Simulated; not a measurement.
## O: band-structure calculation (part 1 of 2)

- system: O (Pm-3m, 1 atom in the cell)
- method: DFT, PBE, PAW with the program's default frozen-core files, scalar-relativistic, no spin polarisation

It belongs to a series of runs on one base structure; here: volume scaled by 1, PAW files.

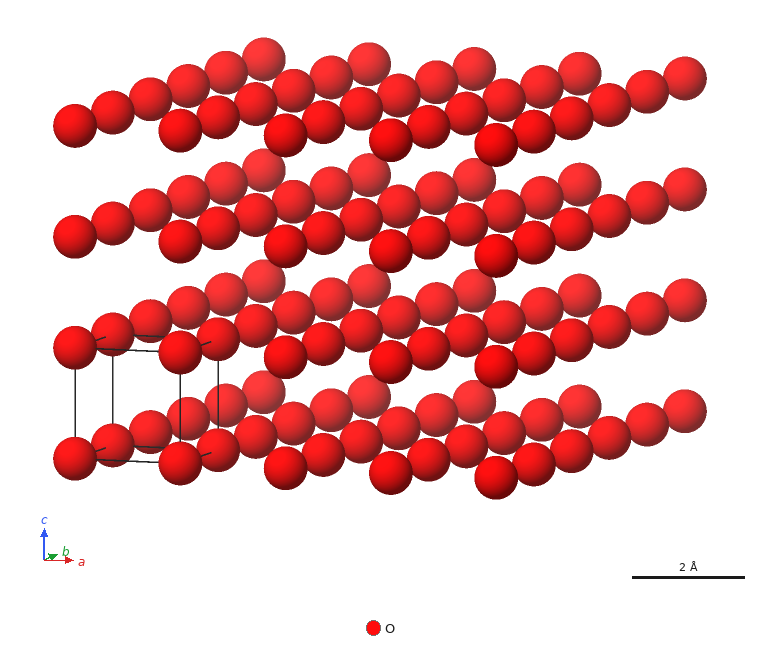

Figure 1. The structure (ball-and-stick view of the cell of the calculation, repeated 4 × 5 × 3, seen slightly off an axis).

### The input
```yaml
crystal:
  lattice:
    - [1.9979535778, 0.0, 0.0]
    - [0.0, 1.9979535778, 0.0]
    - [0.0, 0.0, 1.9979535778]
  atoms:
    - { symbol: O, position: [0.0, 0.0, 0.0] }
kpoints:
  mp_grid: { grid: [18, 18, 18] }
  band_path:
    path:
      - [0.0, 0.0, 0.0]
      - [0.0, 0.5, 0.0]
      - [0.5, 0.5, 0.0]
      - [0.0, 0.0, 0.0]
      - [0.5, 0.5, 0.5]
      - [0.0, 0.5, 0.0]
      - [0.5, 0.5, 0.5]
      - [0.5, 0.5, 0.0]
    npoints: 8
scf:
  occupations: { method: fermi_dirac, width: 0.1 }
hamiltonian:
  xc: pbe
  pseudopotentials: { kind: paw }
output:
  forces: true
  stress: true
  eigenvalues: true
  populations: true
  dos: { projected: true, de: 0.2, e_range: [-14, 8] }
  write_density: true
  write_potential: true
  elf: true
  volumetric_format: npy
```

Launch command:
```bash
dft run input.yaml --threads 1 --pin off --max-ram 2048MiB --backend cpu --events-out ev --progress --plain --runs-dir out
```

### The program's output
```
Engine: dft, x86_64-unknown-linux-gnu
Pseudopotentials: kind: paw
Pseudopotential: O, paw, valence charge 6, recommended cutoff 420 eV (normal), O.paw
Functional definition: PBE
  parameter kappa = 0.804
  parameter beta = 0.06672455060314922
  exchange = pbe_x(kappa = kappa, mu = beta*pi^2/3)
  correlation = pbe_c(beta = beta)
Crystal: 1 atoms, lattice volume = 7.975 Å³
Basis set: ecut = 420 eV, 171 PW (Γ), exchange–correlation on 30×30×30 points (8 copies of the dense FFT grid, shifted against one another)
Bands: 7, of which v1, the nominal top of the filled ones, is band 3 counted from 1 (2 counted from 0)
Symmetry: 48 space group operations
Space group: Pm-3m (ITA 221), of the structure as read, at distance tolerance 2.0e-5 Å
k-points: 220 of 5832
Non-local potential: O, projectors of the file, l = 0: 2, l = 1: 2, l = 2: 1
PAW form: soft (Blöchl's): semilocal exchange-correlation on the pseudo side does not see the compensation charge
PAW one-centre angular grid: O, 110 points (default); XC on 64 Gauss nodes
Initial density: superposition of atomic densities (neutral atoms: chi_scale 0, normalization atom), corrected by the library's trained network
Initial wavefunctions: pseudopotential atomic-orbital guess
Functional: x = pbe(κ = 0.804, μ = 0.2195149727645171), c = pbe(β = 0.06672455060314922)
SCF iter   1: F=—  HF=-563.072425 eV  |F-HF|=—  |Δ(HF+E_count)|=         —  Δρ=2.78e-3  dr2=3.22e-4  ethr=1.77e-3  ⟨swp⟩=5.0  Hψ=10886  notcnv=0
preconditioner: auto → none  [metal: Δε(μ)=0.024 eV  Ē_g=27.067 eV  σ=0.100 eV  W_gap=0.06  n_scr=0 (ndim 8)  ℏωp=32.2 eV  f_vac=0.000  D(μ)=0.71/eV (n_scr^D=6)]
SCF iter   2: F=—  HF=-563.072259 eV  |F-HF|=—  |Δ(HF+E_count)|=   1.66e-4  Δρ=1.15e-3  dr2=5.27e-5  ethr=5.37e-6  ⟨swp⟩=2.0  Hψ=3882  notcnv=0
SCF iter   3: F=—  HF=-563.072495 eV  |F-HF|=—  |Δ(HF+E_count)|=   2.35e-4  Δρ=6.40e-4  dr2=1.58e-5  ethr=8.78e-7  ⟨swp⟩=2.0  Hψ=2216  notcnv=0
SCF iter   4: F=—  HF=-563.072525 eV  |F-HF|=—  |Δ(HF+E_count)|=   3.02e-5  Δρ=1.33e-3  dr2=7.94e-5  ethr=2.63e-7  ⟨swp⟩=2.0  Hψ=2261  notcnv=0  recentre
SCF iter   5: F=—  HF=-563.072490 eV  |F-HF|=—  |Δ(HF+E_count)|=   3.51e-5  Δρ=4.69e-5  dr2=1.20e-7  ethr=2.63e-7  ⟨swp⟩=2.0  Hψ=2218  notcnv=0
SCF iter   6: F=-563.072490 eV  HF=-563.072490 eV  |F-HF|=2.00e-8  |Δ(HF+E_count)|=   2.08e-8  Δρ=2.45e-5  dr2=2.92e-8  ethr=1.67e-9  ⟨swp⟩=7.5  Hψ=9057  notcnv=0
SCF 1 converged in 6 iterations: F = -563.072490 eV  dr2 = 2.92e-8
  greatest PAW one-centre occupation: 0.906 electrons in one spin orbital (limit 2), on the O atom at site 0 (counted from 0), in its partial waves of l = 0
```

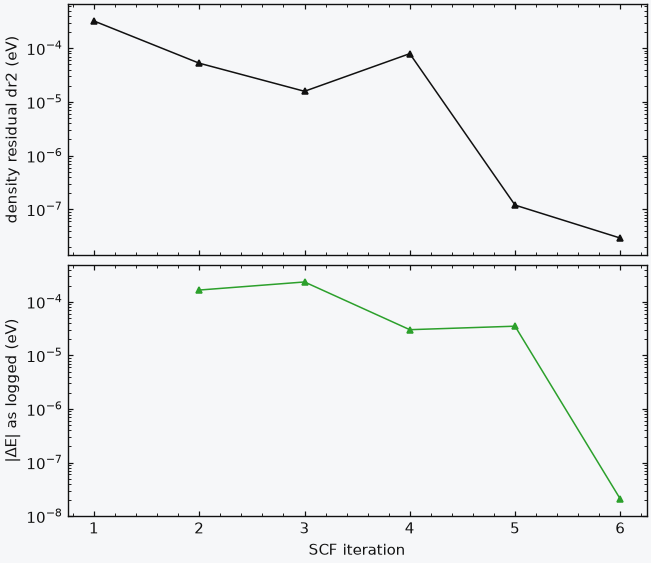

Figure 2. Convergence of the self-consistent field: density residual dr2 and size of the energy change against the SCF iteration. The residual comes down, with one marked jump up, by a factor of about 5, at step 4.

```
NSCF: frozen V_eff on 57 k-points
SCF converged after 6 iterations
Free energy (F): -563.072490 eV
Harris-Foulkes:  -563.072490 eV  (|F-HF|=2.00e-8)
Internal energy: -563.049906 eV  (E = F + TS)
E sigma→0 (E₀):  -563.061198 eV
Entropy (-TS):   -0.022584 eV (-22.584 meV/atom)
Fermi energy:    5.481607 eV
--- Per-component energies (eV) ---
  E_band       = -16.855079
  E_kinetic    = 167.327864
  E_local      = -258.434582  (includes V_loc(G=0)·N_el)
  E_nonlocal   = 48.275614
  E_hartree    = 75.003826
  E_xc         = -71.777489
  E_vxc        = -91.487552  (∫ρ·V_xc dr)
  E_paw        = -155.365948  (= ΣΔE_a)
  E_vpaw       = -32.549178  (= ΣTr[D̂ρ^β])
  E_aug_tail   = 0.002135  (compensation charges beyond the density's cutoff)
  E_ewald      = -368.081325
  E_smearing   = -0.022584  (= −TS)
  E_closure    = 0.000000  (closes the sum)
  Σ components = -563.072490   (vs F -563.072490, Δ=0.00e0)
--- Forces (eV/Å), atoms counted from 1 ---
  atom   1  O      0.00000000     0.00000000     0.00000000
  max |Σ_I F_I| component: 9.24e-33 eV/Å
--- Stress (GPa, compression-positive) ---
       -0.006009       0.000000       0.000000
        0.000000      -0.006009       0.000000
        0.000000       0.000000      -0.006009
  P = ⅓ Tr σ = -0.0060 GPa (-0.060 kbar)
--- Band table (eV; the first three rows and the last of 220) ---
  k-point 0: bands = ["-16.6684", "6.5260", "6.5260", "6.5260", "21.3840", "32.5258", "32.5258"]
  k-point 1: bands = ["-16.5959", "6.2078", "6.5537", "6.5537", "21.5261", "32.6302", "32.6935"]
  k-point 2: bands = ["-16.3812", "5.3243", "6.6353", "6.6353", "21.9153", "32.9420", "33.1024"]
  k-point 219: bands = ["-7.7187", "1.9278", "1.9278", "1.9278", "26.3322", "26.3322", "26.3322"]
--- Löwdin populations: 1 site ---
  site symbol       q [e]
     0      O      5.9929
  spilling = 0.001186 (of n_electrons = 6.000000)
```

### File bands.tsv
```
# k_distance	band_0	band_1	band_2	band_3	band_4	band_5	band_6
# fermi_ev = 5.481607
# lock_threshold_ev = 1e-6
# [0, 0, 0] at k_distance = 0.000000
# [0, 0.5, 0] at k_distance = 1.572405
# [0.5, 0.5, 0] at k_distance = 3.144810
# [0, 0, 0] at k_distance = 5.368527
# [0.5, 0.5, 0.5] at k_distance = 8.092013
# [0, 0.5, 0] at k_distance = 10.315730
# [0.5, 0.5, 0.5] at k_distance = 12.539447
# [0.5, 0.5, 0] at k_distance = 14.111852
# levels_relative_to = fermi_ev
# free_energy_ev = -563.072490
# largest_residual_norms_ev = 5.254e-4 5.895e-4 9.102e-4 5.561e-4 9.910e-4 6.982e-4 1.242e-3
0.000000	-22.149978	1.044391	1.044391	1.044391	15.902424	27.044200	27.044200
0.196551	-22.058342	0.643548	1.079304	1.079304	16.081093	27.176221	27.253691
0.393101	-21.787802	-0.446662	1.180968	1.180968	16.560880	27.570129	27.734097
0.589652	-21.352698	-1.967658	1.333190	1.333190	17.239510	28.119785	28.217161
0.786203	-20.781612	-3.666396	1.516305	1.516305	18.045222	28.055017	29.099276
0.982753	-20.125959	-5.325075	1.704934	1.704934	18.937241	27.478573	30.176947
1.179304	-19.474747	-6.752353	1.868536	1.868536	19.857522	26.593905	31.358744
1.375855	-18.968024	-7.745686	1.980443	1.980443	20.666062	25.728794	32.419590
1.572405	-18.771523	-8.106181	2.022221	2.022221	21.032400	25.335012	32.891599
1.768956	-18.689657	-8.026613	1.714278	2.050287	20.808127	25.525464	33.137461
1.965507	-18.448375	-7.790223	0.866429	2.133488	20.130813	26.044703	33.808727
2.162057	-18.061741	-7.418167	-0.353061	2.259960	19.009225	26.785828	32.269925
2.358608	-17.557340	-6.947049	-1.752094	2.412202	17.578826	27.659854	31.361834
2.555158	-16.983610	-6.434192	-3.141489	2.567104	16.087260	28.613118	30.939527
2.751709	-16.421122	-5.958811	-4.346951	2.700481	14.795453	29.578668	30.800427
2.948260	-15.990065	-5.615746	-5.185199	2.792951	13.920156	30.416910	30.783949
3.144810	-15.824852	-5.489696	-5.489696	2.824984	13.610150	30.789741	30.789741
3.422775	-16.157329	-5.315600	-5.300141	2.760601	14.218535	30.076936	30.800610
3.700740	-17.042214	-4.798230	-4.743160	2.573715	15.791401	28.791117	30.794505
3.978704	-18.228226	-3.962546	-3.856878	2.290810	17.560201	27.945907	30.657532
4.256669	-19.465953	-2.859654	-2.714770	1.949485	18.417468	28.118367	30.233321
4.534633	-20.572034	-1.589316	-1.436607	1.605614	18.042854	28.492203	29.432588
4.812598	-21.428884	-0.326636	-0.212852	1.311620	17.112312	28.036530	28.368674
5.090563	-21.966903	0.661520	0.701944	1.114768	16.252743	27.339603	27.425357
5.368527	-22.149978	1.044391	1.044391	1.044391	15.902424	27.044200	27.044200
5.708963	-21.875671	0.680304	0.738430	0.738430	16.417334	27.546600	27.546600
6.049399	-21.073205	-0.195969	-0.047733	-0.047733	17.559883	28.702433	28.702433
6.389834	-19.807944	-1.191484	-1.031036	-1.031036	18.454977	29.408145	29.408145
6.730270	-18.202042	-2.054054	-1.963344	-1.963344	18.511372	28.204201	28.204201
7.070706	-16.449303	-2.702058	-2.702058	-2.697838	18.128188	25.604600	25.604600
7.411142	-14.820313	-3.198468	-3.198468	-3.145436	18.238768	23.111804	23.111804
7.751577	-13.637999	-3.469958	-3.469958	-3.440782	19.444107	21.435255	21.435255
8.092013	-13.200302	-3.553804	-3.553804	-3.553804	20.850568	20.850568	20.850568
8.369978	-13.490901	-3.728128	-3.384779	-3.362651	19.688881	21.139781	21.441520
8.647942	-14.263662	-4.232151	-2.890209	-2.829334	18.281104	22.007113	23.060663
8.925907	-15.301143	-4.994415	-2.108093	-2.029778	17.635465	23.451686	25.217414
9.203871	-16.389045	-5.888088	-1.114407	-1.047528	17.784430	25.470635	26.977139
9.481836	-17.366858	-6.761612	-0.023893	0.016135	18.546967	27.360623	28.058345
9.759801	-18.128176	-7.479185	0.998972	1.014557	19.629435	26.607959	31.198575
10.037765	-18.607977	-7.946234	1.744216	1.746207	20.616711	25.707956	33.383920
10.315730	-18.771523	-8.106181	2.022221	2.022221	21.032400	25.335012	32.891599
10.593694	-18.607977	-7.946234	1.744216	1.746207	20.616711	25.707956	33.383920
10.871659	-18.128176	-7.479185	0.998972	1.014557	19.629435	26.607959	31.198575
11.149624	-17.366858	-6.761612	-0.023893	0.016135	18.546967	27.360623	28.058345
11.427588	-16.389045	-5.888088	-1.114407	-1.047528	17.784430	25.470635	26.977139
11.705553	-15.301143	-4.994415	-2.108093	-2.029778	17.635465	23.451686	25.217414
11.983517	-14.263662	-4.232151	-2.890209	-2.829334	18.281104	22.007113	23.060663
12.261482	-13.490901	-3.728128	-3.384779	-3.362651	19.688881	21.139781	21.441520
12.539447	-13.200302	-3.553804	-3.553804	-3.553804	20.850568	20.850568	20.850568
12.735997	-13.345029	-3.640062	-3.640062	-3.290038	20.024887	21.149724	21.149724
12.932548	-13.724553	-3.878646	-3.878646	-2.562955	18.534537	22.018108	22.018108
13.129099	-14.223208	-4.218204	-4.218204	-1.520777	17.091079	23.374086	23.374086
13.325649	-14.734880	-4.596688	-4.596688	-0.328799	15.858044	25.090968	25.090968
13.522200	-15.186681	-4.953177	-4.953177	0.857568	14.881021	26.995461	26.995461
13.718751	-15.533998	-5.241095	-5.241095	1.876014	14.176628	28.834949	28.834949
13.915301	-15.751122	-5.426160	-5.426160	2.573172	13.751987	30.244396	30.244396
14.111852	-15.824852	-5.489696	-5.489696	2.824984	13.610150	30.789741	30.789741
```

Run time: the run behind this took 0.88 s on one thread of Intel Xeon 6975P-C (Granite Rapids), with a peak memory of 0.3 GiB. The host was shared with other jobs. The program was a development build.
